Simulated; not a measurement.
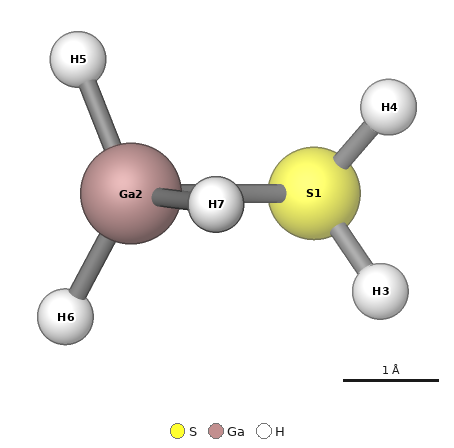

Figure 1. The input geometry of run 1 (ball-and-stick view, seen at a tilt; atoms are numbered from 1 in the order of the input). Sticks mark near contacts.

## Two runs on GaH5S

System: GaH5S.
Method of run 1: RKS wB97M-V/def2-SVP.

The geometry comes from this level: PBE0-D4/def2-TZVP. Text and figures count atoms from 1; the logs count them from 0 in places.

### Input, run 1
```yaml
crystal:
  periodic: [false, false, false]
  atoms:
    - {symbol: S, position_ang: [-0.794536, -1.301597, 0.079933]}
    - {symbol: Ga, position_ang: [0.181565, 1.099424, -0.113747]}
    - {symbol: H, position_ang: [-0.081618, -1.698247, 1.147227]}
    - {symbol: H, position_ang: [0.042087, -1.903590, -0.781675]}
    - {symbol: H, position_ang: [-0.401254, 1.363674, -1.552185]}
    - {symbol: H, position_ang: [-0.587463, 1.657832, 1.141352]}
    - {symbol: H, position_ang: [1.702420, 0.714404, 0.033395]}
basis:
  gaussian: {orbitals: def2-SVP}
hamiltonian: {xc: {name: wB97M-V}}
output: {orbitals: {seedname: orbitals}}
```

Hardware: 2 CPU threads, shared host.

### Output (run 1)
```
Functional definition: wB97M-V
  parameter omega = 0.3/bohr
  parameter cx = 0.15
  parameter cx01 = 1.007
  parameter cx10 = 0.259
  parameter css00 = 0.443
  parameter css04 = -1.437
  parameter css10 = -4.535
  parameter css20 = -3.390
  parameter css43 = 4.278
  parameter cos00 = 1.000
  parameter cos10 = 1.358
  parameter cos20 = 2.924
  parameter cos21 = -8.812
  parameter cos60 = -1.390
  parameter cos61 = 9.142
  parameter b = 6.0
  parameter c = 0.01
  gx(w, u) = 1 - cx + cx01*u + cx10*w
  gss(w, u) = css00 + css04*u^4 + css10*w + css20*w^2 + css43*w^4*u^3
  gos(w, u) = cos00 + cos10*w + (cos20 + cos21*u)*w^2 + (cos60 + cos61*u)*w^6
  exchange = spin_sum(e_x_unif_sr(omega)*gx(b97_w, b97_u_x)) + cx*exact_x_sr(omega) + exact_x_lr(omega)
  correlation = spin_sum(e_c_pw_mod_same_spin*gss(b97_w, b97_u_same))
      + integral(e_c_pw_mod_opposite_spin*gos(b97_w_opposite, b97_u_opposite)) + vv10(b, c)
745 factors; integrals over basis functions are off by at most 1.4e-3 eV
232 factors; integrals over basis functions are off by at most 8.3e-6 eV
mean field evaluation 1: about -63279.4688 eV, gradient 1.8e1 eV
mean field evaluation 2: about -63279.9497 eV, gradient 1.5e1 eV
mean field evaluation 4: about -63280.1679 eV, gradient 3.7e-1 eV
mean field evaluation 8: about -63280.1995 eV, gradient 2.2e-2 eV
mean field evaluation 16: about -63280.1995 eV, gradient 1.4e-5 eV
mean field -63280.19947078 eV, -2325.5044376913 hartree, gradient 1.4e-5 eV, S^2 0.000000; 0 other end points of the search recorded, 0 dependent functions left out
reference -63280.19951575 eV, -2325.5044393438 hartree; 26, 26 occupied and 49, 49 virtual orbitals, 745 factors
Total energy: -63280.19951575 eV, -2325.5044393438 hartree
```

Run 2 used a changed input.

### The two runs side by side

| quantity | run 1 | run 2 |
| --- | --- | --- |
| outcome | converged | converged |
| total energy (hartree) | −2325.504439 | −2325.948480 |
| HOMO (eV) | −10.02 | −10.14 |
| LUMO (eV) | 1.62 | 0.79 |
| basis functions | 75 | 309 |
| wall time (shared host) | 4.1 s | 14 s |

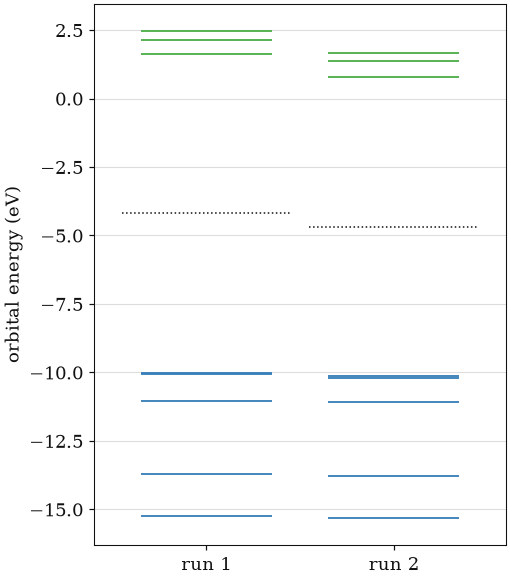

Figure 2. The five highest filled and three lowest empty orbital energies of the two runs; the dotted lines part filled from empty levels. The HOMO–LUMO gap is 11.64 eV in run 1 and 10.93 eV in run 2.

Which change of the input explains these differences?

The change (lines with − go, lines with + come):
```diff
-  gaussian: {orbitals: def2-SVP}
+  gaussian: {orbitals: "def2-QZVPP.json"}
```

The total energy of run 2 is 278.6 kcal/mol lower, which measures the change of settings and not a stability. The HOMO goes from −10.02 to −10.14 eV. The LUMO goes from 1.62 to 0.79 eV. The basis functions go from 75 to 309.

### Output (run 2)
```
Functional definition: wB97M-V
  parameter omega = 0.3/bohr
  parameter cx = 0.15
  parameter cx01 = 1.007
  parameter cx10 = 0.259
  parameter css00 = 0.443
  parameter css04 = -1.437
  parameter css10 = -4.535
  parameter css20 = -3.390
  parameter css43 = 4.278
  parameter cos00 = 1.000
  parameter cos10 = 1.358
  parameter cos20 = 2.924
  parameter cos21 = -8.812
  parameter cos60 = -1.390
  parameter cos61 = 9.142
  parameter b = 6.0
  parameter c = 0.01
  gx(w, u) = 1 - cx + cx01*u + cx10*w
  gss(w, u) = css00 + css04*u^4 + css10*w + css20*w^2 + css43*w^4*u^3
  gos(w, u) = cos00 + cos10*w + (cos20 + cos21*u)*w^2 + (cos60 + cos61*u)*w^6
  exchange = spin_sum(e_x_unif_sr(omega)*gx(b97_w, b97_u_x)) + cx*exact_x_sr(omega) + exact_x_lr(omega)
  correlation = spin_sum(e_c_pw_mod_same_spin*gss(b97_w, b97_u_same))
      + integral(e_c_pw_mod_opposite_spin*gos(b97_w_opposite, b97_u_opposite)) + vv10(b, c)
1245 factors; their error is unknown
264 factors; integrals over basis functions are off by at most 1.6e-5 eV
mean field evaluation 1: about -63291.4149 eV, gradient 2.1e1 eV
mean field evaluation 2: about -63291.9029 eV, gradient 2.2e1 eV
mean field evaluation 4: about -63292.1850 eV, gradient 7.3e-1 eV
mean field evaluation 8: about -63292.2824 eV, gradient 3.0e-1 eV
mean field evaluation 16: about -63292.2824 eV, gradient 3.3e-5 eV
mean field -63292.28242694 eV, -2325.9484781400 hartree, gradient 3.3e-5 eV, S^2 0.000000; 0 other end points of the search recorded, 0 dependent functions left out
reference -63292.28248971 eV, -2325.9484804469 hartree; 26, 26 occupied and 283, 283 virtual orbitals, 1245 factors
Total energy: -63292.28248971 eV, -2325.9484804469 hartree
```
